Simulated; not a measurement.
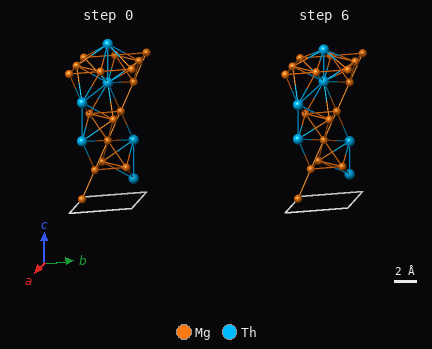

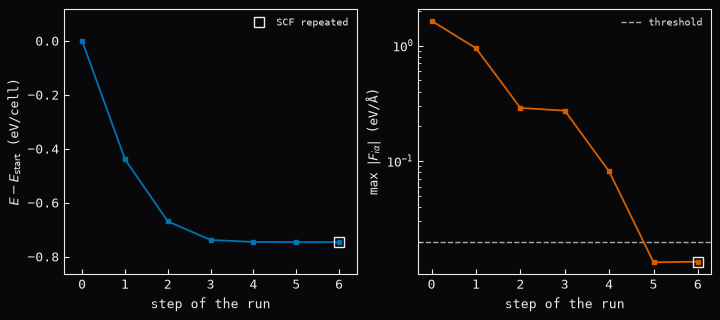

First and last geometry of a relaxation of a slab of composition ThMg2 (cut from the Fd-3m phase), with the history of the run. The picture is a ball-and-stick view of the cell of the calculation, outlined in the plane, without the vacuum (origin shifted), seen slightly off an axis.

The slab is the (1 1 1) face of ThMg2.

Method: DFT PBEsol, scalar-relativistic, plane waves, PAW. Settings: plane-wave cutoff 420 eV; k-point mesh 6 × 6 × 1; occupations gaussian; smearing width 0.1 eV; no spin polarisation; dipole correction; atoms relaxed in a fixed cell; force threshold 0.02 eV/Å; at most 60 steps.

> What do the curves and the structures tell?

It converged. Over 5 accepted moves (6 points after the start) the energy falls by 0.746 eV per cell of the calculation. The largest force component goes from 1.6 to 0.013 eV/Å. 1 step only repeated the SCF at the same geometry. The atom that moves furthest relative to the structure's centre is a Th atom (0.53 Å along the normal (−c)). By element the largest moves are Th 0.53 Å, Mg 0.08 Å. The cell doesn't change. Near-neighbour distances that change, for instance: Th–Th 3.663 → 3.005 Å, Th–Th 3.663 → 3.127 Å, Th–Th 3.663 → 3.258 Å, Mg–Th 3.507 → 3.286 Å. Bond angles that change, for instance: Th–Mg–Mg 115.2° → 109.0°, Th–Mg–Mg 64.8° → 60.2°, Th–Mg–Th 117.0° → 113.0°.

```json
{"step": "0", "E − E(0), meV/atom": "0.00", "largest force component, eV/Å": "1.6393", "note": ""}
{"step": "1", "E − E(0), meV/atom": "-24.38", "largest force component, eV/Å": "0.9492", "note": ""}
{"step": "2", "E − E(0), meV/atom": "-37.17", "largest force component, eV/Å": "0.2885", "note": ""}
{"step": "3", "E − E(0), meV/atom": "-41.01", "largest force component, eV/Å": "0.2733", "note": ""}
{"step": "4", "E − E(0), meV/atom": "-41.40", "largest force component, eV/Å": "0.0813", "note": ""}
{"step": "5", "E − E(0), meV/atom": "-41.45", "largest force component, eV/Å": "0.0133", "note": ""}
{"step": "6", "E − E(0), meV/atom": "-41.45", "largest force component, eV/Å": "0.0134", "note": "same geometry, SCF repeated"}
```

Cost: the PBEsol relaxation behind this (18 atoms in its input) needed 6.2 min of wall time on 4 threads of Arm Neoverse N1, with a peak memory of 2.4 GiB. The command was `dft run input.yaml --threads 4 --pin off --max-ram 7168MiB --backend cpu --events-out ev --progress --plain --runs-dir out`. The host was shared, and the program was a development build.
